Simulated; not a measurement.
**Run report: CH₄BF, geometry relaxation**

CH₄BF, computed with RKS B3LYP-D4/def2-SVP.

The input holds or restrains some coordinates. It belongs to a series of runs on one base structure; here: pulled along the bonds that form and break, towards end A. Figures and captions count atoms from 1; the log counts them from 0 in places.

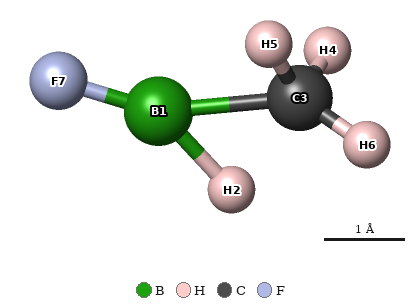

*The starting structure (ball-and-stick view, seen at a tilt; atoms are numbered from 1 in the order of the input).*

Bond lengths as drawn: B–C 1.80 Å, B–F 1.32 Å, B–H 1.39 Å and C–H 1.11 Å.

### Input
```yaml
crystal:
  periodic: [false, false, false]
  atoms:
    - { symbol: B, position_ang: [0.0, 0.0, 0.0] }
    - { symbol: H, position_ang: [0.6594, 0.0, 1.2237] }
    - { symbol: C, position_ang: [1.7899, 0.0, 0.1905] }
    - { symbol: H, position_ang: [2.1194, -1.0462, 0.0203] }
    - { symbol: H, position_ang: [1.6534, 0.508, -0.7869] }
    - { symbol: H, position_ang: [2.5594, 0.5381, 0.7823] }
    - { symbol: F, position_ang: [-1.1431, 0.0, -0.66] }
basis:
  gaussian: { orbitals: def2-SVP }
hamiltonian:
  xc: b3lyp
  dispersion: d4
relax:
  f_tol: 0.15
  max_steps: 25
  restrain:
    - { distance: [1, 2], at: 2.31, k: 30.0 }
    - { distance: [0, 1], at: 1.19, k: 30.0 }
    - { distance: [0, 2], at: 1.6, k: 30.0 }
```

Launched with:
```bash
dft run input.yaml --threads 1 --pin off --max-ram 2048MiB --backend cpu --events-out ev --progress --plain --runs-dir out
```

### What the program printed
```
The last accepted step is kept in [file] (removed where the run ends without a failure and the disk answers)
Engine: dft, x86_64-unknown-linux-gnu
Functional definition: B3LYP
  parameter a0 = 0.2
  parameter ax = 0.72
  parameter ac = 0.81
  exchange = (1 - a0 - ax)*slater_x + ax*b88_x + a0*exact_x
  correlation = (1 - ac)*vwn_rpa_c + ac*lyp_c
694 factors; integrals over basis functions are off by at most 3.4e-4 eV
mean field evaluation 1: about -4481.1808 eV, gradient 5.1e1 eV
mean field evaluation 2: about -4473.7184 eV, gradient 7.0e1 eV
mean field evaluation 4: about -4487.5062 eV, gradient 4.7e0 eV
mean field evaluation 8: about -4487.5565 eV, gradient 3.2e-1 eV
mean field evaluation 16: about -4487.5567 eV, gradient 7.9e-5 eV
mean field -4487.55672540 eV, -164.9146678832 hartree, gradient 7.9e-5 eV, S^2 0.000000; 0 other end points of the search recorded, 0 dependent functions left out
the calculation of the forces begins
reference -4487.55692105 eV, -164.9146750731 hartree; 12, 12 occupied and 50, 50 virtual orbitals, 694 factors
relax step   1: F+E_penalty+E_count = -4487.67199605 eV  Δ(F+E_penalty+E_count) = +0.000e0 eV  max|allowed force component| = 7.273e0 eV/Å  E_restraint = 10.29100458 eV  max|allowed force component, restraints' pulls added| = 2.556e1 eV/Å  Δτ_max = 0.0000 Å  (27 SCF iters, accepted)
  distance H 1 - C 2 = 1.5315 Å
  distance B 0 - H 1 = 1.3901 Å
  distance B 0 - C 2 = 1.8000 Å
these checks for a lower state are left out or cut short: starts, cluster_reference, orbital_swaps, neighbouring_geometries, increment
694 factors; integrals over basis functions are off by at most 4.1e-4 eV
mean field -4489.86995874 eV, -164.9996776406 hartree, gradient 8.8e-5 eV, S^2 0.000000; 0 other end points of the search recorded, 0 dependent functions left out
the calculation of the forces begins
reference -4489.87015917 eV, -164.9996850061 hartree; 12, 12 occupied and 50, 50 virtual orbitals, 694 factors
relax step   2: F+E_penalty+E_count = -4489.98045358 eV  Δ(F+E_penalty+E_count) = -2.308e0 eV  max|allowed force component| = 4.635e0 eV/Å  E_restraint = 4.00003310 eV  max|allowed force component, restraints' pulls added| = 1.578e1 eV/Å  Δτ_max = 0.1949 Å  (30 SCF iters, accepted)
  distance H 1 - C 2 = 1.8367 Å
  distance B 0 - H 1 = 1.3000 Å
  distance B 0 - C 2 = 1.7750 Å
these checks for a lower state are left out or cut short: starts, cluster_reference, orbital_swaps, neighbouring_geometries, increment
694 factors; integrals over basis functions are off by at most 4.3e-4 eV
mean field -4491.50231696 eV, -165.0596656986 hartree, gradient 7.0e-6 eV, S^2 0.000000; 0 other end points of the search recorded, 0 dependent functions left out
the calculation of the forces begins
reference -4491.50251599 eV, -165.0596730130 hartree; 12, 12 occupied and 50, 50 virtual orbitals, 694 factors
relax step   3: F+E_penalty+E_count = -4491.61094204 eV  Δ(F+E_penalty+E_count) = -1.630e0 eV  max|allowed force component| = 3.163e0 eV/Å  E_restraint = 0.98172247 eV  max|allowed force component, restraints' pulls added| = 7.714e0 eV/Å  Δτ_max = 0.1922 Å  (28 SCF iters, accepted)
  distance H 1 - C 2 = 2.0930 Å
  distance B 0 - H 1 = 1.2541 Å
  distance B 0 - C 2 = 1.7193 Å
these checks for a lower state are left out or cut short: starts, cluster_reference, orbital_swaps, neighbouring_geometries, increment
694 factors; integrals over basis functions are off by at most 4.5e-4 eV
mean field evaluation 32: about -4493.1252 eV, gradient 1.8e-1 eV
mean field -4493.12540817 eV, -165.1193132006 hartree, gradient 1.2e-5 eV, S^2 0.000000; 0 other end points of the search recorded, 0 dependent functions left out
the calculation of the forces begins
reference -4493.12560333 eV, -165.1193203726 hartree; 12, 12 occupied and 50, 50 virtual orbitals, 694 factors
relax step   4: F+E_penalty+E_count = -4493.23464766 eV  Δ(F+E_penalty+E_count) = -1.624e0 eV  max|allowed force component| = 1.961e0 eV/Å  E_restraint = 0.05428980 eV  max|allowed force component, restraints' pulls added| = 2.244e0 eV/Å  Δτ_max = 0.1942 Å  (27 SCF iters, accepted)
  distance H 1 - C 2 = 2.2689 Å
  distance B 0 - H 1 = 1.2293 Å
  distance B 0 - C 2 = 1.6196 Å
these checks for a lower state are left out or cut short: starts, cluster_reference, orbital_swaps, neighbouring_geometries, increment
694 factors; integrals over basis functions are off by at most 4.3e-4 eV
mean field -4493.64882771 eV, -165.1385485139 hartree, gradient 1.4e-5 eV, S^2 0.000000; 0 other end points of the search recorded, 0 dependent functions left out
the calculation of the forces begins
reference -4493.64901946 eV, -165.1385555606 hartree; 12, 12 occupied and 50, 50 virtual orbitals, 694 factors
relax step   5: F+E_penalty+E_count = -4493.75903718 eV  Δ(F+E_penalty+E_count) = -5.244e-1 eV  max|allowed force component| = 7.281e-1 eV/Å  E_restraint = 0.03479515 eV  max|allowed force component, restraints' pulls added| = 1.016e0 eV/Å  Δτ_max = 0.1639 Å  (26 SCF iters, accepted)
  distance H 1 - C 2 = 2.3397 Å
  distance B 0 - H 1 = 1.2063 Å
  distance B 0 - C 2 = 1.5657 Å
these checks for a lower state are left out or cut short: starts, cluster_reference, orbital_swaps, neighbouring_geometries, increment
694 factors; integrals over basis functions are off by at most 4.3e-4 eV
mean field -4493.65784917 eV, -165.1388800462 hartree, gradient 8.5e-5 eV, S^2 0.000000; 0 other end points of the search recorded, 0 dependent functions left out
the calculation of the forces begins
reference -4493.65803993 eV, -165.1388870568 hartree; 12, 12 occupied and 50, 50 virtual orbitals, 694 factors
relax step   6: F+E_penalty+E_count = -4493.76802495 eV  Δ(F+E_penalty+E_count) = -8.988e-3 eV  max|allowed force component| = 7.910e-1 eV/Å  E_restraint = 0.03474931 eV  max|allowed force component, restraints' pulls added| = 7.303e-1 eV/Å  Δτ_max = 0.0635 Å  (23 SCF iters, accepted)
  distance H 1 - C 2 = 2.3453 Å
  distance B 0 - H 1 = 1.1996 Å
  distance B 0 - C 2 = 1.5688 Å
these checks for a lower state are left out or cut short: starts, cluster_reference, orbital_swaps, neighbouring_geometries, increment
694 factors; integrals over basis functions are off by at most 4.1e-4 eV
mean field -4493.67471007 eV, -165.1394996729 hartree, gradient 3.1e-5 eV, S^2 0.000000; 0 other end points of the search recorded, 0 dependent functions left out
the calculation of the forces begins
reference -4493.67490036 eV, -165.1395066661 hartree; 12, 12 occupied and 50, 50 virtual orbitals, 694 factors
relax step   7: F+E_penalty+E_count = -4493.78473201 eV  Δ(F+E_penalty+E_count) = -1.671e-2 eV  max|allowed force component| = 8.251e-1 eV/Å  E_restraint = 0.02483851 eV  max|allowed force component, restraints' pulls added| = 1.370e-1 eV/Å  Δτ_max = 0.1613 Å  (27 SCF iters, accepted)
  distance H 1 - C 2 = 2.3376 Å
  distance B 0 - H 1 = 1.1870 Å
  distance B 0 - C 2 = 1.5703 Å
694 factors; integrals over basis functions are off by at most 4.1e-4 eV
mean field evaluation 64: about -4493.6747 eV, gradient 5.3e-2 eV
```

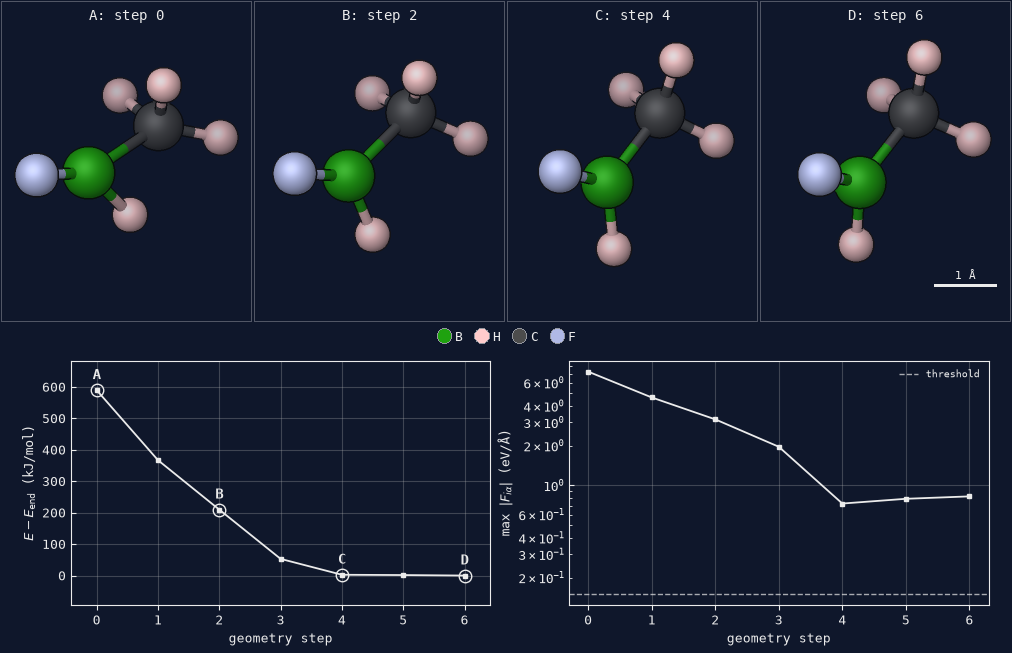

*Frames of the restrained relaxation (ball-and-stick view, seen at a tilt) above the curves, on which the letters mark them (the first geometry is step 0 here and step 1 in the log).*

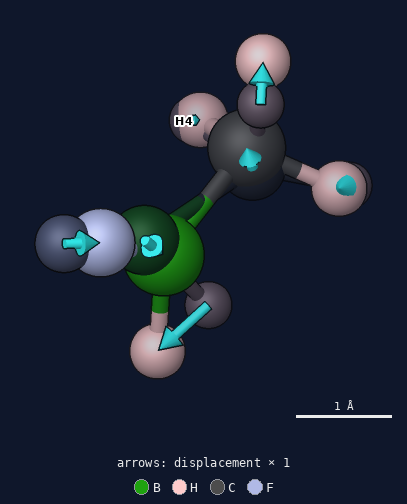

*Start (faint) and end (solid) with the displacements as teal arrows, at true length (ball-and-stick view, seen at a tilt). The two geometries are laid on each other by the best rigid fit.*

After 6 geometry steps the energy has fallen by 589.8 kJ/mol. Largest force component: 7.3 eV/Å at the start, 0.83 eV/Å at the end. The largest move after the best rigid fit is that of H2, 0.73 Å. Largest moves by element: H 0.73 Å, F 0.43 Å, B 0.41 Å, C 0.29 Å. Among the contacts that change: B1–C3 1.800 → 1.570 Å, B1–H2 1.390 → 1.187 Å, C3–H5 1.110 → 1.102 Å, B1–F7 1.320 → 1.325 Å. Among the angles that change: H2–B1–C3 55.6° → 115.2°, B1–C3–H5 77.6° → 117.2°, C3–B1–F7 156.1° → 124.4°. (Atoms are counted from 1 in the order of the input.)

```
mean field -4493.67471007 eV, -165.1394996729 hartree, gradient 3.1e-5 eV, S^2 0.000000; 1 other end points of the search recorded, 0 dependent functions left out
the calculation of the forces begins
reference -4493.67490036 eV, -165.1395066661 hartree; 12, 12 occupied and 50, 50 virtual orbitals, 694 factors
Total energy: -4493.78492231 eV, -165.1435498980 hartree
Atom 0 at     0.231166    -0.006191     0.337677 Å, force     0.825065     0.020580    -0.297575 eV/Å
Atom 1 at     0.040049    -0.253960     1.482722 Å, force    -0.602423    -0.108905     0.551822 eV/Å
Atom 2 at     1.739765     0.032139    -0.096406 Å, force    -0.153267     0.054780    -0.266546 eV/Å
Atom 3 at     2.150666    -0.990221     0.028928 Å, force    -0.044250     0.043817    -0.001558 eV/Å
Atom 4 at     1.959388     0.369108    -1.121928 Å, force    -0.053097    -0.008174     0.009887 eV/Å
Atom 5 at     2.306792     0.653367     0.620994 Å, force    -0.027656    -0.005033    -0.028428 eV/Å
Atom 6 at    -0.789426     0.195658    -0.482087 Å, force     0.055629     0.002934     0.032397 eV/Å
Dipole moment:     0.229574    -0.025132     0.051769 e Å
```

### Trajectory as extended XYZ (Å, eV, eV/Å), 7 frames, from step=1 to step=7
```
7
Properties=species:S:1:pos:R:3:forces:R:3 step=1 energy=-4487.67200
B     0.0000    0.0000    0.0000    3.8200  -0.0271   7.2734
H     0.6594    0.0000    1.2237   -5.4761   0.4723   0.2846
C     1.7899    0.0000    0.1905   -0.0633  -1.0059  -6.3154
H     2.1194   -1.0462    0.0203    0.1639   0.3508  -0.3972
H     1.6534    0.5080   -0.7869    2.1795   0.1865  -0.7087
H     2.5594    0.5381    0.7823   -1.4850   0.1622   0.7613
F    -1.1431    0.0000   -0.6600    0.8609  -0.1388  -0.8980
7
Properties=species:S:1:pos:R:3:forces:R:3 step=2 energy=-4489.98045
B     0.0641   -0.0015    0.0790    2.4626  -0.2636   4.6353
H     0.4843    0.0057    1.3092   -4.2422   0.1873   0.0025
C     1.8391   -0.0057    0.0689   -1.5151  -0.0963  -1.9211
H     2.1269   -1.0542    0.0059    0.3207  -0.2711  -0.7164
H     1.6799    0.5214   -0.8271    2.1703   0.7800  -2.5897
H     2.5381    0.5355    0.7817   -1.7227  -0.3168  -0.1338
F    -1.0940   -0.0015   -0.6477    2.5263  -0.0195   0.7232
7
Properties=species:S:1:pos:R:3:forces:R:3 step=3 energy=-4491.61094
B     0.1423   -0.0092    0.1505    1.2876  -0.0847   2.6915
H     0.3114    0.0072    1.3930   -2.6598  -0.0145  -0.2834
C     1.8529   -0.0030   -0.0228   -2.3297  -0.1329   1.1531
H     2.1304   -1.0585   -0.0116    0.3437  -0.2523  -0.8655
H     1.7253    0.5384   -0.8933    1.8609   0.9918  -3.1628
H     2.4989    0.5252    0.7698   -1.5602  -0.4646  -0.8124
F    -1.0228   -0.0003   -0.6156    3.0577  -0.0428   1.2794
7
Properties=species:S:1:pos:R:3:forces:R:3 step=4 energy=-4493.23465
B     0.2086    0.0010    0.2523    0.6074  -0.1632   1.1842
H     0.1380   -0.0047    1.4795   -1.2927  -0.0370  -0.3081
C     1.7960    0.0010   -0.0693   -1.5984   0.4946   0.3732
H     2.1378   -1.0501   -0.0526    0.0595   0.0570  -0.6641
H     1.8286    0.5508   -1.0025    1.1184  -0.1843  -0.9209
H     2.4173    0.5069    0.7290   -0.8551  -0.2018  -0.5992
F    -0.8879   -0.0050   -0.5665    1.9608   0.0348   0.9348
7
Properties=species:S:1:pos:R:3:forces:R:3 step=5 energy=-4493.75904
B     0.2333   -0.0146    0.3338    0.6794   0.2110   0.1934
H     0.0498   -0.0638    1.5251   -0.6349  -0.1404   0.0822
C     1.7401    0.0199   -0.0905   -0.0085   0.3451  -0.7281
H     2.1262   -1.0192   -0.0866   -0.0136   0.0322  -0.0937
H     1.9556    0.4891   -1.0858   -0.1149  -0.3986   0.4872
H     2.3157    0.5466    0.6890    0.0266   0.0113  -0.0388
F    -0.7822    0.0419   -0.5152    0.0659  -0.0607   0.0977
7
Properties=species:S:1:pos:R:3:forces:R:3 step=6 energy=-4493.76803
B     0.2333    0.0388    0.3427    0.7910  -0.6676   0.0168
H     0.0360   -0.1249    1.5147   -0.5836   0.1488   0.2757
C     1.7423    0.0374   -0.0862   -0.1294   0.4170  -0.4519
H     2.1022   -1.0103   -0.0740   -0.0934  -0.0092   0.0380
H     1.9622    0.4528   -1.0889   -0.0413  -0.0930   0.1475
H     2.3401    0.5686    0.6726    0.0628  -0.0018  -0.0386
F    -0.7777    0.0374   -0.5109   -0.0061   0.2058   0.0126
7
Properties=species:S:1:pos:R:3:forces:R:3 step=7 energy=-4493.78473
B     0.2312   -0.0062    0.3377    0.8251   0.0206  -0.2976
H     0.0400   -0.2540    1.4827   -0.6024  -0.1089   0.5518
C     1.7398    0.0321   -0.0964   -0.1533   0.0548  -0.2665
H     2.1507   -0.9902    0.0289   -0.0442   0.0438  -0.0016
H     1.9594    0.3691   -1.1219   -0.0531  -0.0082   0.0099
H     2.3068    0.6534    0.6210   -0.0277  -0.0050  -0.0284
F    -0.7894    0.1957   -0.4821    0.0556   0.0029   0.0324
```

### Key numbers

- outcome: converged under the restraints of the input
- total energy: −4493.7849 eV
- mean-field energy: −4493.6749 eV
- largest force (length of the vector) at the end, held atoms and coordinates included: 0.877 eV/Å
- hardware: 1 thread of AMD EPYC (Zen 5), 32 GiB of memory available, shared host
- wall time: 5.2 s
- peak memory: 0.15 GiB
